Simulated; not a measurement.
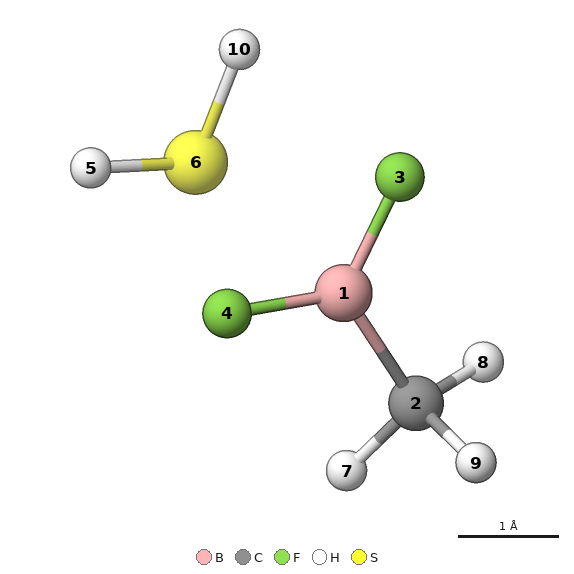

The atoms are numbered. The geometry was computed by an optimisation with PBE0-D4/def2-TZVP.

Describe the coordination of atom 1.

B1 has 3 neighbours (C2 at 1.55, F3 at 1.33, F4 at 1.33 Å); the arrangement is trigonal planar.

How are the neighbours of atom 2 arranged?

C2 has 4 neighbours (B1 at 1.55, H7 at 1.09, H8 at 1.09, H9 at 1.10 Å); the arrangement is tetrahedral.

What is the geometry at S6?

S6 has 2 neighbours (H5 at 1.34, H10 at 1.34 Å); the arrangement is bent.

Cost: the PBE0-D4/def2-TZVP run behind this (10 atoms in its input) took 5.6 min of wall time on 4 threads of Arm Neoverse N1. The host was shared, so the time is rough. The program was a development build.
